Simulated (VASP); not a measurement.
# GaN with r2SCAN: from relaxation to properties, part 2 of 6

What structure and properties does r2SCAN give GaN, and how near are they to the measured ones? The start is a cell from a database of measured crystal structures.

VASP 6.6.1, plane waves and PAW; the level of theory is named at each step.

So far. Step 2 (Relaxing cell and atoms (r2SCAN)): It ends with forces under 0.001 eV/Å and a pressure of 0.06 GPa. The volume lies +1.1 % from that of the database's start. The relaxed cell has a = 3.188, c = 5.194 Å (conventional setting).

The database entry behind the starting cell differs from later determinations by our own check (about 0.3 % short, ideal inner coordinate), so it need not match the best structure at ambient conditions.

## (3) Second relaxation

Level of this step: r2SCAN; plane waves and PAW (Ga_d, N) (VASP).

A relaxation keeps the plane waves of the cell it began with, so it is repeated from the new cell, on a basis made for it.

Input file INCAR:

```
SYSTEM = GaN
PREC = Accurate
ENCUT = 520
EDIFF = 1E-06
NELM = 100
ISMEAR = 0
SIGMA = 0.05
LREAL = .FALSE.
ALGO = Normal
METAGGA = R2SCAN
LASPH = .TRUE.
NBANDS = 24
LORBIT = 11
LWAVE = .FALSE.
LCHARG = .FALSE.
KPAR = 4
IBRION = 2
NSW = 60
ISIF = 3
EDIFFG = -0.01
```

Input file POSCAR:

```
GaN
1.0
    3.1881844855      0.0000000000      0.0000000000
   -1.5940922428      2.7610487564      0.0000000000
    0.0000000000      0.0000000000      5.1941922383
Ga N
2 2
Direct
    0.3333333333      0.6666666667      0.9991975713
    0.6666666667      0.3333333333      0.4991975713
    0.3333333333      0.6666666667      0.3758024287
    0.6666666667      0.3333333333      0.8758024287
```

Input file KPOINTS:

```
Automatic mesh
0
Gamma
7 7 4
0 0 0
```

Potentials, in the order of the species: Ga_d and N (PBE family, release 64).

Run with:

```sh
> mpirun -np 4 vasp_std
```

Output:

```text
[banner, memory and clock lines left out]
running    4 mpi-ranks, on    1 nodes
 distrk:  each k-point on    1 cores,    4 groups
 distr:  one band on    1 cores,    1 groups

 POSCAR found type information on POSCAR GaN
 POSCAR found :  2 types and       4 ions
 [... a notice as in an earlier step ...]

 LDA part: xc-table for (None), standard interpolation
 POSCAR, INCAR and KPOINTS ok, starting setup
 FFT: planning ... GRIDC
 FFT: planning ... GRID_SOFT
 FFT: planning ... GRID
 WAVECAR not read
 entering main loop
       N       E                     dE             d eps       ncg     rms          rms(c)
DAV:   1     0.254246889536E+03    0.25425E+03   -0.18583E+04  1224   0.285E+03
DAV:   2    -0.213415432064E+02   -0.27559E+03   -0.26442E+03  1336   0.532E+02
DAV:   3    -0.526810833217E+02   -0.31340E+02   -0.31120E+02  1344   0.146E+02
DAV:   4    -0.536334562186E+02   -0.95237E+00   -0.95060E+00  1496   0.288E+01
DAV:   5    -0.536529238501E+02   -0.19468E-01   -0.19460E-01  1352   0.350E+00    0.102E+01
DAV:   6    -0.435777299095E+02    0.10075E+02   -0.88816E+00  1912   0.545E+01    0.309E+00
DAV:   7    -0.438005767148E+02   -0.22285E+00   -0.20425E+00  1288   0.108E+01    0.265E+00
DAV:   8    -0.438238376173E+02   -0.23261E-01   -0.11186E-01  1648   0.718E+00    0.698E-01
DAV:   9    -0.438203303260E+02    0.35073E-02   -0.47007E-02  1872   0.319E+00    0.165E-01
DAV:  10    -0.438205728960E+02   -0.24257E-03   -0.48821E-03  1776   0.787E-01    0.641E-02
DAV:  11    -0.438207210868E+02   -0.14819E-03   -0.40285E-04  1256   0.178E-01    0.248E-02
DAV:  12    -0.438207329570E+02   -0.11870E-04   -0.24566E-05  1496   0.835E-02    0.141E-02
DAV:  13    -0.438207300798E+02    0.28771E-05   -0.44185E-06  1336   0.346E-02    0.805E-03
DAV:  14    -0.438207295215E+02    0.55836E-06   -0.31318E-06  1080   0.150E-02
   1 F= -.43820730E+02 E0= -.43820730E+02  d E =-.438207E+02
 curvature:   0.00 expect dE= 0.000E+00 dE for cont linesearch  0.000E+00
 trial: gam= 0.00000 g(F)=  0.368E-06 g(S)=  0.645E-04 ort = 0.000E+00 (trialstep = 0.100E+01)
 search vector abs. value=  0.649E-04
 bond charge predicted
       N       E                     dE             d eps       ncg     rms          rms(c)
DAV:   1    -0.438211469253E+02   -0.41685E-03   -0.71925E-03  1464   0.163E+00    0.132E-01
DAV:   2    -0.438208297384E+02    0.31719E-03   -0.10077E-03  1544   0.656E-01    0.660E-02
DAV:   3    -0.438207078970E+02    0.12184E-03   -0.16063E-04  1752   0.308E-01    0.129E-02
DAV:   4    -0.438207044040E+02    0.34930E-05   -0.49042E-05  1208   0.667E-02    0.689E-03
DAV:   5    -0.438207044088E+02   -0.48049E-08   -0.14416E-06   936   0.123E-02
   2 F= -.43820704E+02 E0= -.43820704E+02  d E =0.251127E-04
 trial-energy change:    0.000025  1 .order    0.000019   -0.000065    0.000103
 step:   0.3386(harm=  0.3857)  dis= 0.00002  next Energy=   -43.820740 (dE=-0.108E-04)
 bond charge predicted
       N       E                     dE             d eps       ncg     rms          rms(c)
DAV:   1    -0.438209107595E+02   -0.20636E-03   -0.31172E-03  1496   0.107E+00    0.866E-02
DAV:   2    -0.438207808148E+02    0.12994E-03   -0.43828E-04  1552   0.433E-01    0.435E-02
DAV:   3    -0.438207383365E+02    0.42478E-04   -0.68924E-05  1768   0.202E-01    0.855E-03
DAV:   4    -0.438207356082E+02    0.27283E-05   -0.20946E-05  1200   0.435E-02    0.417E-03
DAV:   5    -0.438207353658E+02    0.24243E-06   -0.59822E-07   704   0.806E-03
   3 F= -.43820735E+02 E0= -.43820735E+02  d E =-.584433E-05
 curvature:  -0.19 expect dE=-0.300E-05 dE for cont linesearch -0.248E-05
 trial: gam=-0.20488 g(F)=  0.303E-05 g(S)=  0.126E-04 ort = 0.290E-04 (trialstep = 0.868E+00)
 search vector abs. value=  0.652E-05
 reached required accuracy - stopping structural energy minimisation
```

It took 44 s on 4 MPI ranks of Intel Xeon 6975P-C (Granite Rapids), shared host; peak memory 0.69 GiB; 2.6 min of CPU time.

OUTCAR, selected parts (step 3):

```text
  LATTYP: Found a hexagonal cell.
 ALAT       =     3.1881844855
 C/A-ratio  =     1.6292006507

 Found     24 irreducible k-points:

   ENCUT  =  520.0 eV  38.22 Ry    6.18 a.u.   5.93  5.93  9.66*2*pi/ulx,y,z

   NELECT =      36.0000    total number of electrons

 E-fermi :   5.3273

 k-point     1 :       0.0000    0.0000    0.0000
  band No.  band energies     occupation
    ...
     14       3.9817      2.00000
     15       3.9818      2.00000
     16       5.0034      2.00000
     17       5.0422      2.00000
     18       5.0422      2.00000
     19       7.3450      0.00000
     20       9.8196      0.00000
     21      14.9649      0.00000
     22      15.5981      0.00000
     23      15.5982      0.00000
    ...

 k-point     2 :       0.1429    0.0000    0.0000
  band No.  band energies     occupation
    ...
     14       2.6553      2.00000
     15       3.5805      2.00000
     16       3.6385      2.00000
     17       4.7929      2.00000
     18       4.8578      2.00000
     19       8.6095      0.00000
     20      10.8901      0.00000
     21      14.0993      0.00000
     22      14.7575      0.00000
     23      16.0900      0.00000
    ...

  Total        0.0219028      0.0219028     -0.0094064     -0.0000000      0.0000000      0.0000000
  in kB        0.7671904      0.7671904     -0.3294790     -0.0000000      0.0000000      0.0000000
  external PRESSURE =       0.4016339 kB  Pullay stress =       0.0000000 kB

  energy-cutoff  :      520.00
  volume of cell :       45.74
      direct lattice vectors                 reciprocal lattice vectors
     3.188855531 -0.000000000  0.000000000     0.313592131  0.181052501  0.000000000
    -1.594427766  2.761629899  0.000000000     0.000000000  0.362105002  0.000000000
     0.000000000  0.000000000  5.194066897     0.000000000  0.000000000  0.192527362

 POSITION                                       TOTAL-FORCE (eV/Angst)
 -----------------------------------------------------------------------------------
     -0.00000      1.84109      5.18988         0.000000     -0.000000     -0.003961
      1.59443      0.92054      2.59284        -0.000000      0.000000     -0.003961
     -0.00000      1.84109      1.95197         0.000000      0.000000      0.003961
      1.59443      0.92054      4.54900         0.000000     -0.000000      0.003961
 -----------------------------------------------------------------------------------
    total drift:                                0.000002      0.000004      0.034800

  FREE ENERGIE OF THE ION-ELECTRON SYSTEM (eV)
  ---------------------------------------------------
  free  energy   TOTEN  =       -43.8207353658 eV

  energy  without entropy=      -43.8207353658  energy(sigma->0) =      -43.82073537

 total charge
# of ion       s       p       d       tot
------------------------------------------
    1        0.754   0.875  10.190  11.819
    2        0.754   0.875  10.190  11.819
    3        1.232   2.544   0.000   3.776
    4        1.232   2.544   0.000   3.776
--------------------------------------------------
tot          3.970   6.839  20.381  31.190

[... 5 parts as in an earlier step ...]

[... 7 further parts left out ...]
```

CONTCAR:

```
GaN
   1.00000000000000
     3.1888555309574560   -0.0000000000000122    0.0000000000000000
    -1.5944277655287489    2.7616298988132608    0.0000000000000000
     0.0000000000000000    0.0000000000000000    5.1940668973355528
  Ga              N
     2     2
Direct
     0.3333333332999970    0.6666666667000030    0.9991932275556570
     0.6666666667000030    0.3333333332999970    0.4991932275556570
     0.3333333332999970    0.6666666667000030    0.3758067724443430
     0.6666666667000030    0.3333333332999970    0.8758067724443430
```

Little changed from the start: no atom moved by 0.005 Å and no cell edge by 0.1 %.

This step gave:

```yaml
fermi_energy: 5.327 eV
pressure: 0.04016 GPa
scf_cycles_over_all_ionic_steps: 24
gap_on_the_k_mesh: 2.303 eV
least_direct_gap_on_the_k_mesh: 2.303 eV
```

It ends with a largest force of 0.004 eV/Å and a pressure of 0.04 GPa. The volume moved by only 0.04 %, so the volume is settled.

## (4) Single point with fields (r2SCAN)

A single point on the relaxed cell gives a clean self-consistent state, with density, ELF and potential written out.

INCAR, as its differences from that of step 3:

```diff
@@ -14,7 +14,5 @@
 LWAVE = .FALSE.
-LCHARG = .FALSE.
-KPAR = 4
-IBRION = 2
-NSW = 60
-ISIF = 3
-EDIFFG = -0.01
+LCHARG = .TRUE.
+ISIF = 2
+LELF = .TRUE.
+LVHAR = .TRUE.
```

Input file POSCAR:

```
GaN
1.0
    3.1888555310      0.0000000000      0.0000000000
   -1.5944277655      2.7616298988      0.0000000000
    0.0000000000      0.0000000000      5.1940668973
Ga N
2 2
Direct
    0.3333333333      0.6666666667      0.9991932276
    0.6666666667      0.3333333333      0.4991932276
    0.3333333333      0.6666666667      0.3758067724
    0.6666666667      0.3333333333      0.8758067724
```

KPOINTS is that of step 3.

Run with:

```sh
> mpirun -np 4 vasp_std
```

Output:

```text
[banner, memory and clock lines left out]
running    4 mpi-ranks, on    1 nodes
 distrk:  each k-point on    4 cores,    1 groups
 distr:  one band on    1 cores,    4 groups

 POSCAR found type information on POSCAR GaN
 POSCAR found :  2 types and       4 ions
 [... a notice as in an earlier step ...]

 LDA part: xc-table for (None), standard interpolation
 POSCAR, INCAR and KPOINTS ok, starting setup
 FFT: planning ... GRIDC
 FFT: planning ... GRID_SOFT
 FFT: planning ... GRID
 WAVECAR not read
 entering main loop
       N       E                     dE             d eps       ncg     rms          rms(c)
DAV:   1     0.252101566517E+03    0.25210E+03   -0.18783E+04  1248   0.288E+03
DAV:   2    -0.196463604732E+02   -0.27175E+03   -0.26019E+03  1280   0.528E+02
DAV:   3    -0.525664024216E+02   -0.32920E+02   -0.32674E+02  1376   0.147E+02
DAV:   4    -0.536357867271E+02   -0.10694E+01   -0.10672E+01  1456   0.292E+01
DAV:   5    -0.536525714527E+02   -0.16785E-01   -0.16780E-01  1392   0.334E+00    0.102E+01
DAV:   6    -0.435802057585E+02    0.10072E+02   -0.89391E+00  1952   0.545E+01    0.310E+00
DAV:   7    -0.438002490449E+02   -0.22004E+00   -0.19931E+00  1256   0.108E+01    0.265E+00
DAV:   8    -0.438237975148E+02   -0.23548E-01   -0.10855E-01  1640   0.712E+00    0.671E-01
DAV:   9    -0.438203483880E+02    0.34491E-02   -0.46330E-02  1912   0.322E+00    0.167E-01
DAV:  10    -0.438206039918E+02   -0.25560E-03   -0.47401E-03  1728   0.755E-01    0.607E-02
DAV:  11    -0.438207513793E+02   -0.14739E-03   -0.38003E-04  1280   0.175E-01    0.213E-02
DAV:  12    -0.438207620885E+02   -0.10709E-04   -0.27159E-05  1408   0.876E-02    0.131E-02
DAV:  13    -0.438207586057E+02    0.34829E-05   -0.50954E-06  1440   0.269E-02    0.866E-03
DAV:  14    -0.438207582347E+02    0.37096E-06   -0.36298E-06  1136   0.164E-02
   1 F= -.43820758E+02 E0= -.43820758E+02  d E =-.212006E-17
```

Wall time 20 s (4 MPI ranks); peak memory 0.5 GiB; 73 s of CPU time.

OUTCAR, selected parts (step 4):

```text
  LATTYP: Found a hexagonal cell.
 ALAT       =     3.1888555310
 C/A-ratio  =     1.6288185046

 Found     24 irreducible k-points:

   NELECT =      36.0000    total number of electrons

 E-fermi :   5.3272

 k-point     1 :       0.0000    0.0000    0.0000
  band No.  band energies     occupation
    ...
     14       3.9815      2.00000
     15       3.9815      2.00000
     16       5.0030      2.00000
     17       5.0419      2.00000
     18       5.0419      2.00000
     19       7.3449      0.00000
     20       9.8195      0.00000
     21      14.9647      0.00000
     22      15.5982      0.00000
     23      15.5983      0.00000
    ...

 k-point     2 :       0.1429   -0.0000    0.0000
  band No.  band energies     occupation
    ...
     14       2.6551      2.00000
     15       3.5803      2.00000
     16       3.6383      2.00000
     17       4.7926      2.00000
     18       4.8576      2.00000
     19       8.6093      0.00000
     20      10.8900      0.00000
     21      14.0993      0.00000
     22      14.7574      0.00000
     23      16.0900      0.00000
    ...

  Total        0.0140974      0.0140974     -0.0181010      0.0000000      0.0000000      0.0000000
  in kB        0.4937906      0.4937906     -0.6340251      0.0000000      0.0000000      0.0000000
  external PRESSURE =       0.1178521 kB  Pullay stress =       0.0000000 kB

  energy-cutoff  :      520.00
  volume of cell :       45.74
      direct lattice vectors                 reciprocal lattice vectors
     3.188855531  0.000000000  0.000000000     0.313592131  0.181052501  0.000000000
    -1.594427766  2.761629899  0.000000000     0.000000000  0.362105002  0.000000000
     0.000000000  0.000000000  5.194066897     0.000000000  0.000000000  0.192527362

 POSITION                                       TOTAL-FORCE (eV/Angst)
 -----------------------------------------------------------------------------------
     -0.00000      1.84109      5.18988         0.000000     -0.000000     -0.003352
      1.59443      0.92054      2.59284        -0.000000      0.000000     -0.003352
     -0.00000      1.84109      1.95197        -0.000000      0.000000      0.003352
      1.59443      0.92054      4.54900         0.000000      0.000000      0.003352
 -----------------------------------------------------------------------------------
    total drift:                                0.000002      0.000004      0.035263

  FREE ENERGIE OF THE ION-ELECTRON SYSTEM (eV)
  ---------------------------------------------------
  free  energy   TOTEN  =       -43.8207582347 eV

  energy  without entropy=      -43.8207582347  energy(sigma->0) =      -43.82075823

 total charge
# of ion       s       p       d       tot
------------------------------------------
    1        0.754   0.875  10.190  11.819
    2        0.754   0.875  10.190  11.819
    3        1.232   2.545   0.000   3.776
    4        1.232   2.545   0.000   3.776
--------------------------------------------------
tot          3.970   6.839  20.381  31.190

[... 6 parts as in an earlier step ...]

[... 6 further parts left out ...]
```

Numbers from this step:

```yaml
scf_cycles: 14
pressure: 0.01179 GPa
```

Valence electrons inside each PAW sphere by angular momentum. Sphere charges, by row:

```tsv
atom	s (e)	p (e)	d (e)	tot (e)
Ga1	0.754	0.875	10.19	11.82
Ga2	0.754	0.875	10.19	11.82
N3	1.232	2.545	0	3.776
N4	1.232	2.545	0	3.776
```

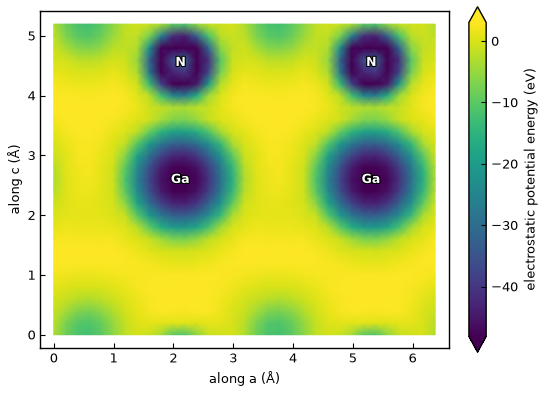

Electrostatic potential energy in the ac plane at fractional y = 0.333, with atoms of Ga and N within 0.2 Å of it. With pseudopotentials it is smooth inside the atoms' cores, unlike the true potential.

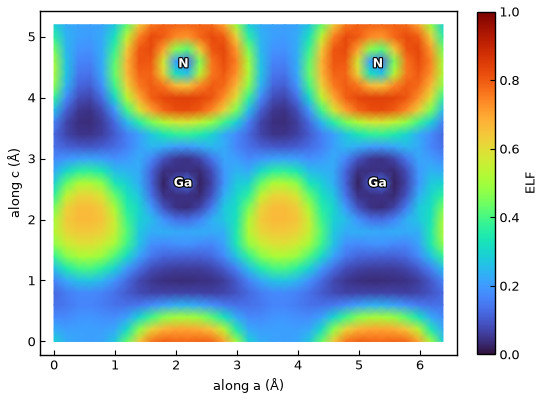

ELF in the ac plane at fractional y = 0.333, with atoms of Ga and N within 0.2 Å of it. It is the smooth field of the valence electrons, not physical close to the nuclei.

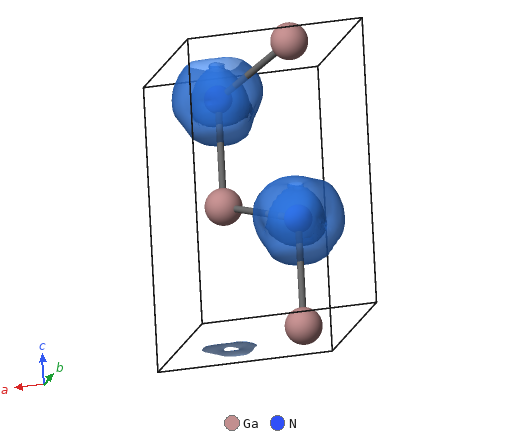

Surface of ELF = 0.78.

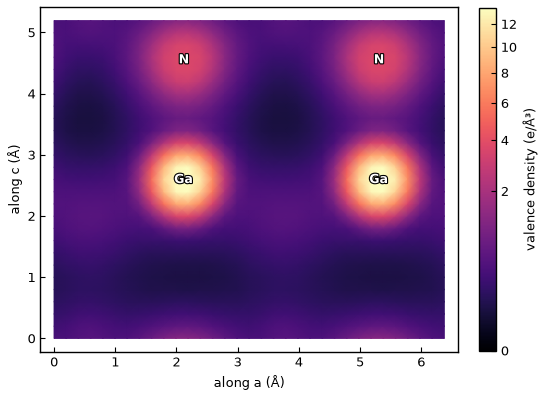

Valence density in the ac plane at fractional y = 0.333, with atoms of Ga and N within 0.2 Å of it. It is the smooth field of the valence electrons, not physical close to the nuclei. The colour scale is stretched toward low values.

In this run the pressure is 0.01 GPa, small enough to go on.

[end of part 2 of 6]

[Lines on the potential files, build, host, timing and source positions are cut from VASP's logs without a mark.]

[Logs are printed without paths, hosts, clocks, repeated set-up lines and the standing remarks that a program may print on its own settings, such as how far it seeks lower states.]

[Hosts, paths, dates, database ids (printed as entryN), source tags and the programs' standing remarks are cut or masked in the printed files.]

[A measured line is paired with the nearest computed mode of its activity, which favours agreement.]

[In band tables of VASP the shares of atoms and orbitals are scaled to a sum of 1 inside the atoms' spheres.]
